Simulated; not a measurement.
**TiS2 (model cell, started as fluorite): following an unstable mode**

Wanted: the energy along a soft mode of TiS2 (model cell, started as fluorite) and the structure at the end.

Main program and level: unnamed code; DFT PBE, scalar-relativistic, plane waves, PAW.

The structure was built from a prototype and need not be the compound's stable phase.

**1. The starting structure**

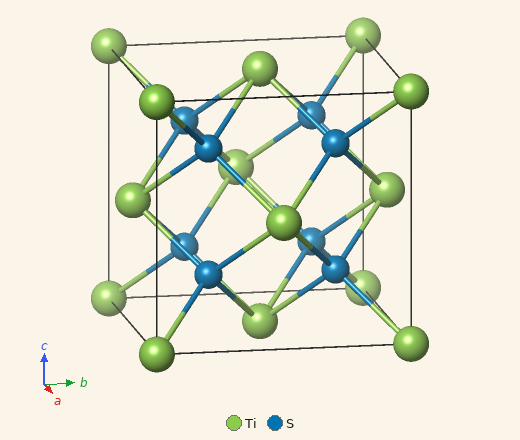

The starting structure, seen slightly off an axis (titanium green, sulfur blue). This picture shows the conventional cell, with its axes. Some periodic images of atoms are drawn too.

**2. The dispersion**

The cell comes from relaxations at this level that are not shown. Stability and thermal properties need the whole zone. Linear response on a 4×4×4 q mesh gives force constants as far as a supercell of that size would.

The input, input.yaml:

```yaml
crystal:
  lattice:
    - [0.0, 2.9972305615, 2.9972305615]
    - [2.9972305615, 0.0, 2.9972305615]
    - [2.9972305615, 2.9972305615, 0.0]
  atoms:
    - { symbol: Ti, position: [0.0, 0.0, 0.0] }
    - { symbol: S, position: [0.25, 0.25, 0.25] }
    - { symbol: S, position: [0.75, 0.75, 0.75] }
kpoints:
  mp_grid: { grid: [12, 12, 12] }
hamiltonian:
  xc: pbe
scf:
  occupations: { method: methfessel_paxton, width: 0.15 }
output:
  eigenvalues: true
phonons:
  method: dfpt
  qmesh: [4, 4, 4]
  temperatures: { t_max: 1000, t_step: 50 }
  qpath:
    path:
      - [[0.0, 0.0, 0.0], [0.5, 0.0, 0.5], [0.625, 0.25, 0.625]]
      - [[0.375, 0.375, 0.75], [0.0, 0.0, 0.0], [0.5, 0.5, 0.5], [0.5, 0.25, 0.75], [0.5, 0.0, 0.5]]
    npoints: 10
```

Started as:

```bash
$ dft run input.yaml --threads 4 --pin off --max-ram 7168MiB --backend cpu --events-out ev --progress --plain --runs-dir out
```

Numbers of over 12 decimals in the logs are rounded to 6 here.

What it wrote:

```text
Warning: phonons: the dynamical matrix that this run interpolates holds no multipole term above the dipole-dipole one, and a site of this crystal is no centre of inversion, so its interpolated transverse optical and acoustic branches and sound speeds can stay off near Gamma, and the density of states and the thermodynamics with them. What a run solves at a wave vector of phonons.qpoints, Gamma apart, where the deck admits one, is free of this, and under fd what a larger phonons.supercell samples
Engine: dft, aarch64-unknown-linux-gnu
Pseudopotentials: kind: paw
Pseudopotential: Ti, paw, valence charge 12, recommended cutoff 420 eV (normal), Ti.paw
Pseudopotential: S, paw, valence charge 6, recommended cutoff 420 eV (normal), S.paw
Functional definition: PBE
  parameter kappa = 0.804
  parameter beta = 0.066725
  exchange = pbe_x(kappa = kappa, mu = beta*pi^2/3)
  correlation = pbe_c(beta = beta)
Crystal: 3 atoms, lattice volume = 53.851 Å³
Basis set: ecut = 420 eV, 1067 PW (Γ), exchange–correlation on 60×60×60 points (8 copies of the dense FFT grid, shifted against one another)
Bands: 16, of which v1, the nominal top of the filled ones, is band 12 counted from 1 (11 counted from 0)
Symmetry: 48 space group operations
k-points: 72 of 1728
Non-local potential: Ti, projectors of the file, l = 0: 3, l = 1: 2, l = 2: 3, l = 3: 1
Non-local potential: S, projectors of the file, l = 0: 2, l = 1: 2, l = 2: 2
PAW form: soft (Blöchl's): semilocal exchange-correlation on the pseudo side does not see the compensation charge
PAW one-centre angular grid: Ti, 590 points (default); XC on 64 Gauss nodes
PAW one-centre angular grid: S, 110 points (default); XC on 64 Gauss nodes
Initial density: superposition of atomic densities (neutral atoms: chi_scale 0, normalization atom), corrected by the library's trained network
Initial wavefunctions: pseudopotential atomic-orbital guess
Functional: x = pbe(κ = 0.804, μ = 0.219515), c = pbe(β = 0.066725)
SCF iter   1: F=—  HF=-4306.383720 eV  |F-HF|=—  |Δ(HF+E_count)|=         —  Δρ=4.23e-3  dr2=4.70e-3  ethr=1.77e-3  ⟨swp⟩=5.0  Hψ=5895  notcnv=0
preconditioner: auto → LDOS  [metal: Δε(μ)=0.005 eV  Ē_g=6.932 eV  σ=0.150 eV  W_gap=0.03  n_scr=14 (ndim 8)  ℏωp=20.2 eV  f_vac=0.022  D(μ)=3.93/eV (n_scr^D=58)  β→1.0]
SCF iter   2: F=—  HF=-4306.385348 eV  |F-HF|=—  |Δ(HF+E_count)|=   1.63e-3  S|Δr|=    0.00e0  Δρ=1.54e-3  dr2=2.34e-3  ethr=1.96e-5  ⟨swp⟩=2.7  Hψ=2623  notcnv=0
SCF iter   3: F=—  HF=-4306.385119 eV  |F-HF|=—  |Δ(HF+E_count)|=   2.29e-4  S|Δr|=    0.00e0  Δρ=5.77e-4  dr2=1.15e-4  ethr=9.76e-6  ⟨swp⟩=2.5  Hψ=1685  notcnv=0
SCF iter   4: F=—  HF=-4306.385134 eV  |F-HF|=—  |Δ(HF+E_count)|=   1.52e-5  S|Δr|=    0.00e0  Δρ=1.80e-4  dr2=1.54e-5  ethr=4.78e-7  ⟨swp⟩=2.0  Hψ=1660  notcnv=0
SCF iter   5: F=—  HF=-4306.385135 eV  |F-HF|=—  |Δ(HF+E_count)|=   1.02e-6  S|Δr|=    0.00e0  Δρ=4.94e-5  dr2=4.94e-7  ethr=6.43e-8  ⟨swp⟩=2.8  Hψ=2162  notcnv=0
SCF iter   6: F=—  HF=-4306.385136 eV  |F-HF|=—  |Δ(HF+E_count)|=   1.06e-6  S|Δr|=    0.00e0  Δρ=1.02e-5  dr2=5.02e-8  ethr=2.06e-9  ⟨swp⟩=2.9  Hψ=2125  notcnv=0
SCF iter   7: F=—  HF=-4306.385136 eV  |F-HF|=—  |Δ(HF+E_count)|=   1.18e-8  S|Δr|=    0.00e0  Δρ=1.52e-6  dr2=1.53e-9  ethr=2.09e-10  ⟨swp⟩=2.1  Hψ=1350  notcnv=0
SCF iter   8: F=-4306.385136 eV  HF=-4306.385136 eV  |F-HF|=7.28e-12  |Δ(HF+E_count)|=  3.01e-10  S|Δr|=    0.00e0  Δρ=1.15e-7  dr2=6.52e-12  ethr=1.00e-12  ⟨swp⟩=4.6  Hψ=6033  notcnv=0
SCF 1 converged in 8 iterations: F = -4306.385136 eV  dr2 = 6.52e-12
  greatest PAW one-centre occupation: 0.999 electrons in one spin orbital (limit 2), on the Ti atom at site 0 (counted from 0), in its partial waves of l = 0
Initial density: read from a saved state, or passed on in memory by an earlier SCF of this step, an earlier step, the calling program or the single point that the run made first
iter 1 solved again at ethr=3.94e-8 eV; its pass at ethr=3.10e-3 eV (dr2=9.46e-6 eV) is discarded
SCF iter   1: F=—  HF=-4306.385136 eV  |F-HF|=—  |Δ(HF+E_count)|=         —  Δρ=2.17e-7  dr2=3.51e-11  ethr=3.94e-8  ⟨swp⟩=3.1  Hψ=9143  notcnv=0
eigensolver tolerance schedule: the retry pair's looser diagonalisation over-reported the residual by 269660.13 of it (diagonalisation noise at an unbounded share of the residual, at the tolerance the schedule requests for it); recorded, not acted on — ethr = c·dr2/N_el stays at c = 1.0e-1
preconditioner: auto → LDOS  [metal: Δε(μ)=0.006 eV  Ē_g=6.938 eV  σ=0.150 eV  W_gap=0.03  n_scr=14 (ndim 8)  ℏωp=20.2 eV  f_vac=0.019  D(μ)=3.91/eV (n_scr^D=50)  β→1.0]
SCF iter   2: F=—  HF=-4306.385136 eV  |F-HF|=—  |Δ(HF+E_count)|=   4.01e-7  S|Δr|=    0.00e0  Δρ=1.33e-7  dr2=7.54e-12  ethr=1.00e-12  ⟨swp⟩=2.9  Hψ=5374  notcnv=0
SCF iter   3: F=-4306.385136 eV  HF=-4306.385136 eV  |F-HF|=0.00e0  |Δ(HF+E_count)|=  1.82e-12  S|Δr|=    0.00e0  Δρ=4.29e-8  dr2=6.60e-13  ethr=1.00e-12  ⟨swp⟩=1.0  Hψ=2594  notcnv=0
SCF 2 converged in 3 iterations: F = -4306.385136 eV  dr2 = 6.60e-13
phonons: the bands overlap, so this run is a metal and interpolates without the dipole-dipole term. If the crystal is really an insulator or semiconductor, its LO-TO splitting is missing
NSCF: frozen V_eff on 72 k-points
NSCF: frozen V_eff on 163 k-points
DFPT response loops at q = (0, 0, 0) (fractional): preconditioner auto → Kerker (q_TF=auto, 2.384 Å⁻¹) (partly filled bands, converged f_vac=0.019); β = 1.00, the filter's whole step (`scf.mixing.beta` (0.50) is not read by the response loops under this deck's `scf.mixing.preconditioner`; to damp them name `kerker` or `kerker_dos`, under which they read `scf.mixing.beta`, and type it under 1.00, their step now; both keys bind the ground state too); Broyden in place of MSR1
NSCF: frozen V_eff on 1872 k-points
DFPT response loops at q = (0, 0, 0.25) (fractional): mixed as the last ones told, above
NSCF: frozen V_eff on 952 k-points
DFPT response loops at q = (0, 0, -0.5) (fractional): mixed as the last ones told, above
NSCF: frozen V_eff on 1020 k-points
DFPT response loops at q = (0, 0.25, 0.25) (fractional): mixed as the last ones told, above
NSCF: frozen V_eff on 3456 k-points
DFPT response loops at q = (0, 0.25, -0.5) (fractional): mixed as the last ones told, above
NSCF: frozen V_eff on 1872 k-points
DFPT response loops at q = (0, 0.25, -0.25) (fractional): mixed as the last ones told, above
NSCF: frozen V_eff on 560 k-points
DFPT response loops at q = (0, -0.5, -0.5) (fractional): mixed as the last ones told, above
NSCF: frozen V_eff on 1020 k-points
DFPT response loops at q = (0.25, -0.5, -0.25) (fractional): mixed as the last ones told, above
SCF converged after 8 iterations
Stability not checked: this state was not tested for a lower state beside it, because cold or Methfessel-Paxton smearing, or corrected tetrahedra, fill the levels in a way that the test cannot read (fill_not_monotonic; see scf.lower_state_search)
Free energy (F): -4306.385136 eV
Harris-Foulkes:  -4306.385136 eV  (|F-HF|=7.28e-12)
Internal energy: -4306.386143 eV  (E = F + TS)
E sigma→0 (E₀):  -4306.385388 eV
Entropy (-TS):   0.001007 eV (0.336 meV/atom)
Fermi energy:    9.624428 eV
--- Per-component energies (eV) ---
  E_band       = -184.557025
  E_kinetic    = 484.891762
  E_local      = -1253.340628  (includes V_loc(G=0)·N_el)
  E_nonlocal   = 64.586971
  E_hartree    = 497.968019
  E_xc         = -292.279615
  E_vxc        = -297.636677  (∫ρ·V_xc dr)
  E_paw        = -2247.111801  (= ΣΔE_a)
  E_vpaw       = -178.994601  (= ΣTr[D̂ρ^β])
  E_aug_tail   = 0.000116  (compensation charges beyond the density's cutoff)
  E_ewald      = -1561.100967
  E_smearing   = 0.001007  (= −TS)
  E_closure    = 0.000000  (closes the sum)
  Σ components = -4306.385136   (vs F -4306.385136, Δ=0.00e0)
--- Band table (eV; the first three rows and the last of 72) ---
  k-point 0: bands = [... 8 lower, 4.4562, 8.9575, 8.9575, 8.9575, 9.3587, 9.3587, 12.4191, 12.4191]
  k-point 1: bands = [... 8 lower, 4.6107, 8.5577, 8.5577, 8.7204, 9.6822, 9.6822, 12.0823, 12.3191]
  k-point 2: bands = [... 8 lower, 5.0118, 8.0132, 8.0132, 8.1409, 9.9653, 9.9653, 11.5081, 12.1725]
  k-point 71: bands = [... 8 lower, 6.2241, 6.2241, 7.9091, 9.9096, 10.1113, 10.1611, 11.0608, 11.0608]
--- Phonons (Γ-DFPT): 2 representative perturbations + reference (Σ response iterations 6) ---
  ASR residual: 1.869e-5 → 0.000e0 eV/Å²; symmetrization residual: 1.133e-6 eV/Å²
  ASR residual per site (eV/Å²): 1.06e-5 1.87e-5 1.87e-5
  Γ frequencies (cm⁻¹): 0.00 0.00 0.00 170.92 170.92 170.92 236.65 236.65 236.65
--- Phonons (arbitrary-q DFPT): 8 irreducible q on the 4×4×4 mesh ---
  q = [0.0000, 0.0000, 0.0000] (star 1, of the zone-centre solve; hermiticity 5.61e-7, symmetrization 2.84e-12): -0.00 0.00 0.00 170.92 170.92 170.92 236.65 236.65 236.65
  q = [0.0000, 0.0000, 0.2500] (star 8, 2 solved perturbations on 936 of 1728 k-point pairs; hermiticity 7.70e-7, symmetrization 1.96e-12): 41.10 41.10 89.83 104.87 104.87 130.36 213.89 228.95 228.95
  q = [0.0000, 0.0000, -0.5000] (star 4, 2 solved perturbations on 476 of 1728 k-point pairs; hermiticity 3.71e-7, symmetrization 2.57e-13): -70.66 -70.66 83.28 83.28 115.47 200.31 209.44 220.74 220.74
  q = [0.0000, 0.2500, 0.2500] (star 6, 4 solved perturbations in 1608 linear systems a pass and spin channel, the states on 510 of 1728 k-point pairs; hermiticity 6.03e-7, symmetrization 3.63e-13): -66.75 -66.75 62.89 84.19 84.19 156.43 237.06 237.06 248.66
  q = [0.0000, 0.2500, -0.5000] (star 24, 4 solved perturbations in 5328 linear systems a pass and spin channel, the states on 1728 of 1728 k-point pairs; hermiticity 3.01e-7, symmetrization 1.44e-12): -125.54 -88.26 -49.52 111.01 119.63 162.10 218.68 235.57 274.95
  q = [0.0000, 0.2500, -0.2500] (star 12, 4 solved perturbations in 2892 linear systems a pass and spin channel, the states on 936 of 1728 k-point pairs; hermiticity 6.46e-7, symmetrization 1.52e-12): -104.45 -36.87 25.32 114.06 155.45 179.35 186.71 231.00 253.72
  q = [0.0000, -0.5000, -0.5000] (star 3, 4 solved perturbations in 886 linear systems a pass and spin channel, the states on 280 of 1728 k-point pairs; hermiticity 2.13e-8, symmetrization 1.32e-13): -264.59 -110.33 -110.33 127.99 127.99 202.64 225.36 225.36 308.99
  q = [0.2500, -0.5000, -0.2500] (star 6, 4 solved perturbations in 1544 linear systems a pass and spin channel, the states on 510 of 1728 k-point pairs; hermiticity 2.67e-7, symmetrization 1.40e-12): -168.66 -107.12 -104.87 101.90 101.90 172.93 172.93 270.84 282.72
  sum rule: each row above includes the acoustic sum rule's correction from the zone centre's row sums; it moved no ω² by more than (0.40 cm⁻¹)²
  mesh force constants: q→R imaginary residual 1.41e-17; ASR residual 1.869e-5 → 0.000e0 eV/Å²; symmetrization residual 1.776e-15 eV/Å²
  interpolated dispersion: 62 rows × 9 modes
  density of states and harmonic sums: on the 20×20×20 q-mesh, interpolated from the force constants of a 4×4×4 supercell (no non-analytic term)
  largest difference from the sums on the solved wave vectors: F 2.41e-2 eV, S 3.67e-5 and C_V 1.26e-5 eV/K
  zero-point energy: 0.069905 eV/cell   skipped modes (ω ≤ 0): 599, of them read as no rigid motion or as one in doubt: 596 (2.427e0 modes/cell left out, lowest -264.59 cm⁻¹)   left out of the sums: 2.70e-1 of the cell's modes: C_V's classical limit lies that fraction below 3 k_B per atom; for a crystal, a wire or a layer, F and S can be off by more, and a phonons.interpolated_qmesh denser along its periods is the remedy for the sampling
```

Elapsed: 5.9 min, on 4 threads of Arm Neoverse V1, shared host; peak memory 3.6 GiB.

Reading the cycles: dr2 is the Hartree energy of the density residual (eV), the measure of convergence; HF is the Harris–Foulkes estimate of the energy, which meets the free energy F at convergence.

Numbers from this step:

| Item | Value |
| --- | --- |
| volume per atom | 17.95 Å³ |
| gap on the k-mesh | 0 eV |
| sum-rule residual before enforcement | 1.87e-5 eV/Å² |
| lowest frequency on the path | -264.6 cm⁻¹ |
| point group | m-3m |
| highest frequency on the path or at a solved wavevector | 309 cm⁻¹ |
| highest optical mode at the zone centre (no LO-TO term) | 236.7 cm⁻¹ |
| lowest optical zone-centre mode | 170.9 cm⁻¹ |
| lowest mode on the q mesh (acoustic modes at Γ apart) | -264.6 cm⁻¹ |

Frequencies (cm⁻¹) solved at each irreducible wavevector; negative means imaginary. Frequencies by wavevector, by row:

| q in reciprocal lattice units | star | mode 1 | mode 2 | mode 3 | mode 4 | mode 5 | mode 6 | mode 7 | mode 8 | mode 9 |
| --- | --- | --- | --- | --- | --- | --- | --- | --- | --- | --- |
| 0 0 0 | 1 | 0 | 0 | 0 | 170.9 | 170.9 | 170.9 | 236.7 | 236.7 | 236.7 |
| 0 0 0.25 | 8 | 41.1 | 41.1 | 89.8 | 104.9 | 104.9 | 130.4 | 213.9 | 228.9 | 228.9 |
| 0 0 -0.5 | 4 | -70.7 | -70.7 | 83.3 | 83.3 | 115.5 | 200.3 | 209.4 | 220.7 | 220.7 |
| 0 0.25 0.25 | 6 | -66.8 | -66.8 | 62.9 | 84.2 | 84.2 | 156.4 | 237.1 | 237.1 | 248.7 |
| 0 0.25 -0.5 | 24 | -125.5 | -88.3 | -49.5 | 111 | 119.6 | 162.1 | 218.7 | 235.6 | 274.9 |
| 0 0.25 -0.25 | 12 | -104.5 | -36.9 | 25.3 | 114.1 | 155.4 | 179.3 | 186.7 | 231 | 253.7 |
| 0 -0.5 -0.5 | 3 | -264.6 | -110.3 | -110.3 | 128 | 128 | 202.6 | 225.4 | 225.4 | 309 |
| 0.25 -0.5 -0.25 | 6 | -168.7 | -107.1 | -104.9 | 101.9 | 101.9 | 172.9 | 172.9 | 270.8 | 282.7 |

Interpolated from a 4×4×4 q mesh. Phonon branches along the path, in cm⁻¹:

| point | branch 1 | branch 2 | branch 3 | branch 4 | branch 5 | branch 6 | branch 7 | branch 8 | branch 9 |
| --- | --- | --- | --- | --- | --- | --- | --- | --- | --- |
| Γ | 0 | 0 | 0 | 171 | 171 | 171 | 237 | 237 | 237 |
| X | -265 | -110 | -110 | 128 | 128 | 203 | 225 | 225 | 309 |
| U | -178 | -95 | -77 | 87 | 126 | 163 | 213 | 242 | 292 |
| jump to K | -178 | -95 | -77 | 87 | 126 | 163 | 213 | 242 | 292 |
| Γ | 0 | 0 | 0 | 171 | 171 | 171 | 237 | 237 | 237 |
| L | -71 | -71 | 83 | 83 | 116 | 200 | 209 | 221 | 221 |
| W | -169 | -107 | -105 | 102 | 102 | 173 | 173 | 271 | 283 |
| X | -265 | -110 | -110 | 128 | 128 | 203 | 225 | 225 | 309 |

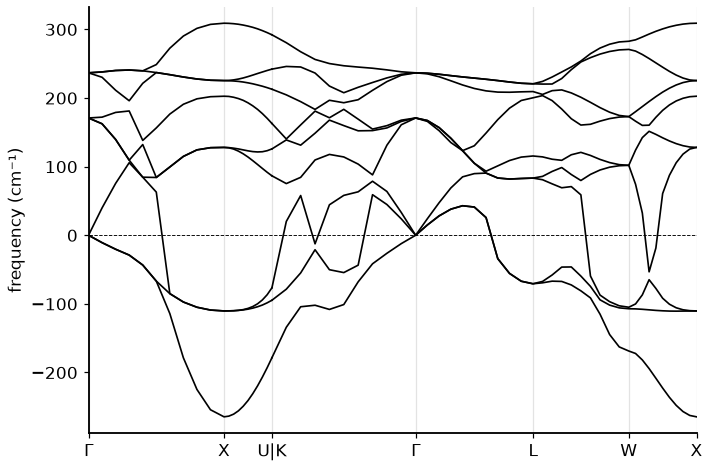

Phonon branches along the path.

Symmetry leaves 8 wavevectors to solve. The lowest mode among them, the acoustic zeros apart, lies at q = (0, -0.5, -0.5) and is imaginary, 264.6i cm⁻¹, so the energy falls along it.

**3. The mode frozen in, largest atomic shift 0 Å**

The mode followed lies at q = (0.25, -0.5, -0.25) with frequency 168.7i cm⁻¹, one of the unstable modes though not the softest. At small amplitude the distorted cell has space group no. 142 by a symmetry search on the positions. The undistorted cell that holds it gives the zero of energy on the same k mesh.

System of this step: TiS2 (model cell, started as fluorite). Symmetry: Fm-3m, No. 225, cubic system. The conventional cell has a = 5.994 Å, b = 5.994 Å, c = 5.994 Å, α = 90.00°, β = 90.00°, γ = 90.00°. Nearest to Ti lie 8 S at 2.60 Å. Nearest to S lie 4 Ti at 2.60 Å. Farther neighbours and most contacts between anions are not listed.

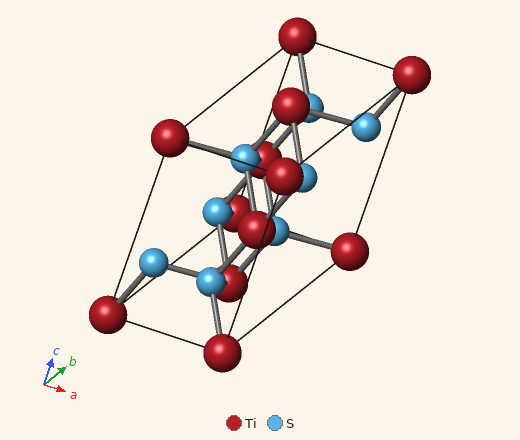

The cell of this step (titanium red, sulfur blue). Some periodic images of atoms are drawn too.

The input, input.yaml:

```yaml
crystal:
  lattice:
    - [0.0, 0.0, -5.994461123]
    - [5.994461123, 0.0, 0.0]
    - [2.9972305615, -5.994461123, -2.9972305615]
  atoms:
    - { symbol: Ti, position: [0.0, 0.0, 0.0] }
    - { symbol: Ti, position: [0.5, 0.5, 0.0] }
    - { symbol: Ti, position: [0.75, 0.25, 0.5] }
    - { symbol: Ti, position: [0.25, 0.75, 0.5] }
    - { symbol: S, position: [0.625, 0.625, 0.25] }
    - { symbol: S, position: [0.125, 0.125, 0.25] }
    - { symbol: S, position: [0.375, 0.875, 0.75] }
    - { symbol: S, position: [0.875, 0.375, 0.75] }
    - { symbol: S, position: [0.375, 0.375, 0.75] }
    - { symbol: S, position: [0.875, 0.875, 0.75] }
    - { symbol: S, position: [0.125, 0.625, 0.25] }
    - { symbol: S, position: [0.625, 0.125, 0.25] }
kpoints:
  mp_grid: { grid: [6, 6, 6] }
hamiltonian:
  xc: pbe
scf:
  occupations: { method: methfessel_paxton, width: 0.15 }
output:
  forces: true
  stress: true
  eigenvalues: true
```

What it wrote:

```text
[...]
Crystal: 12 atoms, lattice volume = 215.402 Å³
Basis set: ecut = 420 eV, 4197 PW (Γ), exchange–correlation on 90×90×100 points (8 copies of the dense FFT grid, shifted against one another)
Bands: 60, of which v1, the nominal top of the filled ones, is band 48 counted from 1 (47 counted from 0)
Symmetry: 64 space group operations
[...]
k-points: 30 of 216
[...]
k-point 0: bands = [... 44 lower, 8.9678, 9.3441, 9.3444, 9.3932, 9.8929, 9.8929, 10.0268, 10.1233, ... 8 higher]
  k-point 1: bands = [... 44 lower, 8.9425, 9.3848, 9.4476, 9.4644, 9.8026, 9.8026, 9.8131, 9.9749, ... 8 higher]
  k-point 2: bands = [... 44 lower, 8.8168, 8.8168, 9.4989, 9.5419, 9.5419, 9.6518, 9.8384, 9.9808, ... 8 higher]
  k-point 29: bands = [... 44 lower, 7.3558, 7.3558, 8.1854, 8.1854, 9.6591, 9.6591, 9.6616, 9.6616, ... 8 higher]
[key lines of the parts left out:]
SCF converged after 6 iterations
Free energy (F): -17225.531966 eV
Fermi energy:    9.593126 eV
P = ⅓ Tr σ = 0.1878 GPa (1.878 kbar)
```

Run time: 5.3 s. Hardware: 4 threads; peak memory 0.81 GiB.

Numbers from this step:

```
pressure                         : 0.1878 GPa
energy from the undistorted cell : 0 meV/atom
```

The run ends at a pressure of 0.19 GPa.

**4. The mode frozen in, largest atomic shift 0.22 Å**

The atoms are moved along the unstable eigenvector, the largest shift by 0.22 Å, with the cell fixed.

The input, input.yaml:

```yaml
crystal:
  lattice:
    - [0.0, 0.0, -5.994461123]
    - [5.994461123, 0.0, 0.0]
    - [2.9972305615, -5.994461123, -2.9972305615]
  atoms:
    - { symbol: Ti, position: [0.0, 0.0, 0.0] }
    - { symbol: Ti, position: [0.5, 0.5, 0.0] }
    - { symbol: Ti, position: [0.75, 0.25, 0.5] }
    - { symbol: Ti, position: [0.25, 0.75, 0.5] }
    - { symbol: S, position: [0.625, 0.6617005466, 0.25] }
    - { symbol: S, position: [0.125, 0.0882994534, 0.25] }
    - { symbol: S, position: [0.3382994534, 0.875, 0.75] }
    - { symbol: S, position: [0.9117005466, 0.375, 0.75] }
    - { symbol: S, position: [0.4117005466, 0.375, 0.75] }
    - { symbol: S, position: [0.8382994534, 0.875, 0.75] }
    - { symbol: S, position: [0.125, 0.5882994534, 0.25] }
    - { symbol: S, position: [0.625, 0.1617005466, 0.25] }
kpoints:
  mp_grid: { grid: [6, 6, 6] }
hamiltonian:
  xc: pbe
scf:
  occupations: { method: methfessel_paxton, width: 0.15 }
output:
  forces: true
  stress: true
  eigenvalues: true
```

What it wrote:

```text
[...]
Crystal: 12 atoms, lattice volume = 215.402 Å³
Basis set: ecut = 420 eV, 4197 PW (Γ), exchange–correlation on 90×90×100 points (8 copies of the dense FFT grid, shifted against one another)
Bands: 60, of which v1, the nominal top of the filled ones, is band 48 counted from 1 (47 counted from 0)
Symmetry: 16 space group operations
[...]
k-points: 30 of 216
[...]
k-point 0: bands = [... 44 lower, 8.9673, 9.0189, 9.1666, 9.3212, 9.4306, 9.8248, 9.9271, 10.0201, ... 8 higher]
  k-point 1: bands = [... 44 lower, 8.9809, 8.9829, 8.9829, 9.3628, 9.4422, 9.7408, 9.8194, 9.9682, ... 8 higher]
  k-point 2: bands = [... 44 lower, 8.7668, 8.9455, 8.9455, 9.3012, 9.4922, 9.5067, 9.6359, 9.8161, ... 8 higher]
  k-point 29: bands = [... 44 lower, 7.4237, 7.4237, 8.1630, 8.1630, 9.5803, 9.5803, 9.6271, 9.6271, ... 8 higher]
[key lines of the parts left out:]
SCF converged after 7 iterations
Free energy (F): -17225.753697 eV
Fermi energy:    9.480017 eV
P = ⅓ Tr σ = 1.0296 GPa (10.296 kbar)
```

The job ended after 6 s (4 threads; peak memory 0.81 GiB).

This step gave:

```yaml
pressure: 1.030 GPa
energy_from_the_undistorted_cell: -18.69 meV/atom
```

The energy, extrapolated to zero smearing, is -18.69 meV/atom against the undistorted cell.

The run ends at a pressure of 1.03 GPa, with forces up to 0.046 eV/Å.

(Part 1 of 2 ends here.)

[Logs are printed without paths, hosts, clocks, repeated set-up lines and the standing remarks that a program may print on its own settings, such as how far it seeks lower states.]

[Hosts, paths, dates, database ids (printed as entryN), source tags and the programs' standing remarks are cut or masked in the printed files.]
